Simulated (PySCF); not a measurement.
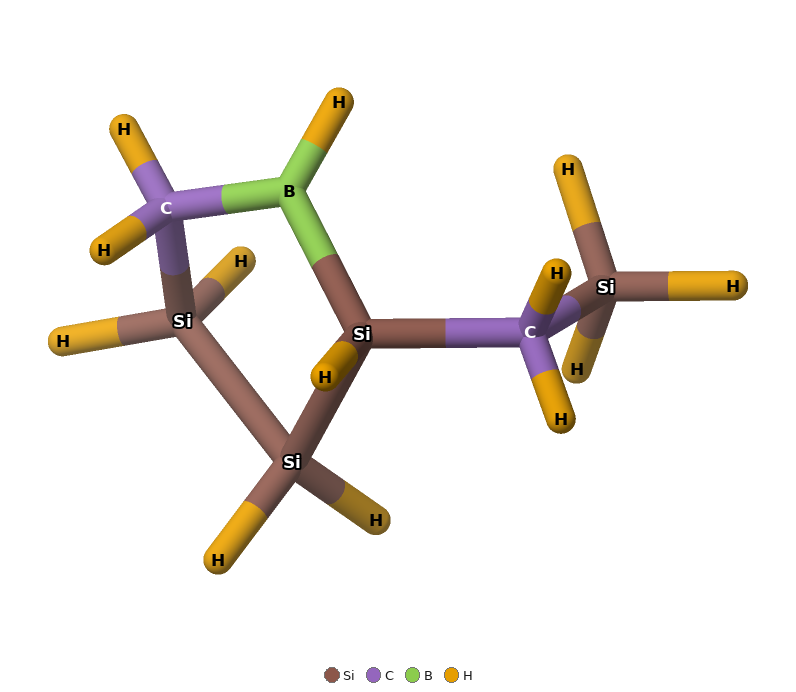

Computed geometry: GFN2-xTB optimisation. No frequency run is at hand to confirm it as a minimum. Method: PBE0/pcSseg-1, gas phase (PySCF 2.14.0).

> Give the dipole moment at this level.

0.89 D.

> What is the HOMO–LUMO gap?

5.32 eV.

> Estimate the HOMO energy (Kohn–Sham orbital).

−7.49 eV.

The geometry is semi-empirical. Around B, Si such bond lengths and angles can be off by a tenth of an ångström or more and by several degrees, and values that hang on the shape move with them.

Run time: the PBE0/pcSseg-1 NMR shielding run behind this (20 atoms in its input) took 1.9 min on one thread of Intel Xeon at 2.5 GHz, with a peak memory of 0.88 GiB. The host was shared with other jobs.
